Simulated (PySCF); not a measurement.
## C₈H₇F₃S₂Si: NMR shielding calculation

- system: C₈H₇F₃S₂Si
- method: GIAO wB97X-D/6-31G* NMR shielding, non-relativistic, gas phase (PySCF 2.14.0)

The geometry comes from this level: GFN2-xTB. Figures and captions count atoms from 1; the log counts them from 0 in places.

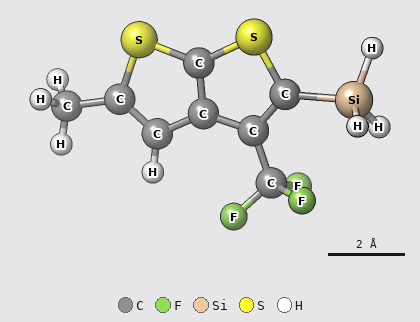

The structure as given in the input (ball-and-stick view, seen at a tilt). Bond lengths as drawn: C–C 1.35 to 1.49 Å, C–F 1.34 to 1.35 Å, C–H 1.07 to 1.09 Å, C–S 1.72 to 1.76 Å, C–Si 1.89 Å and H–Si 1.46 Å.

### Input
```
{"job": {"xc": "wB97X-D", "basis": "6-31G*", "kind": "nmr", "pop": false}, "charge": 0, "multiplicity": 1}
C      3.963119    -1.138360     0.101677
C      2.580496    -0.669365     0.374855
C      1.549903    -0.542117    -0.494944
C      0.364872    -0.060152     0.124665
C     -0.967583     0.256193    -0.254110
C     -1.503573     0.104098    -1.632673
F     -2.306438     1.125625    -1.992192
F     -0.549443     0.031368    -2.570184
F     -2.251965    -1.011033    -1.776651
C     -1.754516     0.689845     0.778058
Si    -3.572305     1.197054     0.738935
S     -0.866463     0.738574     2.272967
C      0.549967     0.164854     1.483086
S      2.145613    -0.199682     2.011578
H      4.209982    -1.992236     0.731550
H      4.684654    -0.349501     0.312689
H      4.055983    -1.429613    -0.941391
H      1.621051    -0.778595    -1.540530
H     -3.652411     2.529870     0.146903
H     -4.300306     0.190954    -0.027192
H     -3.995628     1.208347     2.138375
```

The first line tells a small driver script what to run in PySCF; the rest is the geometry in Å.

Run on 1 CPU thread, shared host.

Launch command:
```bash
OMP_NUM_THREADS=1 python <driver script> task.json out
```

### The program's output
```
coarse grid: 21160 points
cycle   1  E = -1694.1005047006  dE =  3.200e+00  |g| = 9.931e-01  |ddm| = 5.052e+00
cycle   2  E = -1694.0953728533  dE =  5.132e-03  |g| = 1.126e+00  |ddm| = 1.411e+00
cycle   3  E = -1694.2980161641  dE = -2.026e-01  |g| = 6.670e-02  |ddm| = 7.019e-01
cycle   4  E = -1694.2988348827  dE = -8.187e-04  |g| = 4.400e-02  |ddm| = 1.326e-01
cycle   5  E = -1694.2993043678  dE = -4.695e-04  |g| = 1.318e-02  |ddm| = 6.446e-02
cycle   6  E = -1694.2993510827  dE = -4.671e-05  |g| = 2.819e-03  |ddm| = 2.065e-02
cycle   7  E = -1694.2993538815  dE = -2.799e-06  |g| = 9.758e-04  |ddm| = 5.256e-03
final grid: 197504 points
cycle   8  E = -1694.1934502756  dE = -2.038e-04  |g| = 1.162e-02  |ddm| = 7.339e-02
cycle   9  E = -1694.1934532236  dE = -2.948e-06  |g| = 1.185e-02  |ddm| = 2.139e-02
cycle  10  E = -1694.1934782320  dE = -2.501e-05  |g| = 1.172e-03  |ddm| = 1.071e-02
cycle  11  E = -1694.1934785213  dE = -2.894e-07  |g| = 6.015e-04  |ddm| = 1.876e-03
cycle  12  E = -1694.1934786150  dE = -9.362e-08  |g| = 1.928e-04  |ddm| = 9.226e-04
cycle  13  E = -1694.1934786247  dE = -9.785e-09  |g| = 3.421e-05  |ddm| = 2.430e-04
cycle  14  E = -1694.1934786253  dE = -6.080e-10  |g| = 1.540e-05  |ddm| = 9.371e-05
```

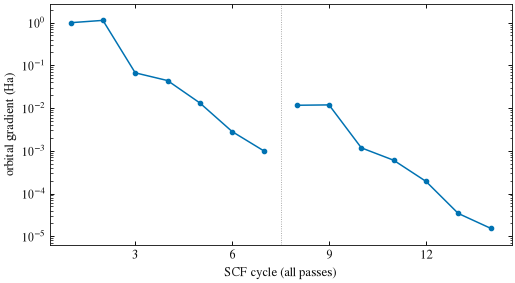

Convergence of the self-consistent field: orbital gradient against the SCF cycle. The dotted line marks the change from a coarse to the final integration grid. The first 7 cycles use a coarse grid, the final grid takes over at cycle 8, and the field converges after 14 cycles in all.

```
converged SCF energy = -1694.1934786253

GIAO shielding tensors (ppm)
atom      isotropic    diamagn.    paramagn.     s11        s22        s33       span
  0 C      178.771     247.883     -69.112    167.806    169.132    199.376     31.570
  1 C       49.938     265.111    -215.173    -15.860     45.252    120.422    136.282
  2 C       84.406     264.154    -179.748     10.726     84.913    157.580    146.854
  3 C       59.153     252.860    -193.707     11.405     43.662    122.391    110.986
  4 C       68.909     261.800    -192.891     -5.325     68.426    143.626    148.950
  5 C       71.775     246.756    -174.981     65.516     67.248     82.561     17.046
  6 F      269.314     472.198    -202.884    191.992    257.038    358.913    166.921
  7 F      285.203     479.078    -193.875    217.351    273.956    364.302    146.951
  8 F      259.307     473.860    -214.553    185.058    245.751    347.113    162.055
  9 C       58.906     265.983    -207.078     -5.667     33.907    148.476    154.143
 10 Si     465.535     883.484    -417.949    449.816    466.390    480.400     30.585
 11 S      338.947    1063.390    -724.442    183.120    404.124    429.598    246.478
 12 C       47.842     275.078    -227.236     -1.871     26.228    119.170    121.041
 13 S      368.017    1062.893    -694.876    203.743    442.490    457.817    254.074
 14 H       29.936      28.177       1.759     24.771     28.862     36.175     11.404
 15 H       29.908      28.119       1.789     24.986     28.531     36.208     11.222
 16 H       30.006      28.644       1.362     24.466     29.773     35.781     11.315
 17 H       25.424      34.608      -9.184     19.881     25.596     30.795     10.914
 18 H       27.687      29.462      -1.775     24.053     26.080     32.929      8.875
 19 H       27.533      29.444      -1.911     23.006     27.769     31.824      8.818
 20 H       28.004      29.181      -1.177     23.187     27.739     33.086      9.899
```

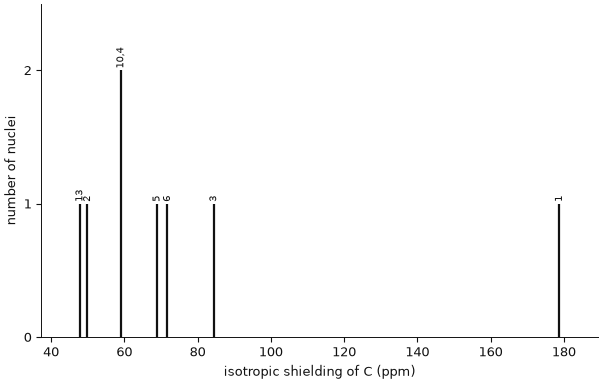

Isotropic shieldings of the carbon nuclei in this fixed geometry, labelled by atom number; shielding grows to the right, so chemical shift grows to the left. The least shielded is C13 (47.8 ppm), the most shielded C1 (178.8 ppm).

### Summary

```csv
quantity,value
outcome,converged
total energy,−1694.193479 hartree
HOMO,−8.17 eV
LUMO,0.78 eV
dipole moment,1.83 D
"isotropic shielding, C",47.8 to 178.8 ppm
"isotropic shielding, F",259.3 to 285.2 ppm
"isotropic shielding, Si",465.5 ppm
"isotropic shielding, S",338.9 to 368.0 ppm
"isotropic shielding, H",25.4 to 30.0 ppm
wall time,2.2 min
peak memory,1.4 GiB
```

Hardware: one thread of Arm Neoverse V1. The machine was shared with other jobs.
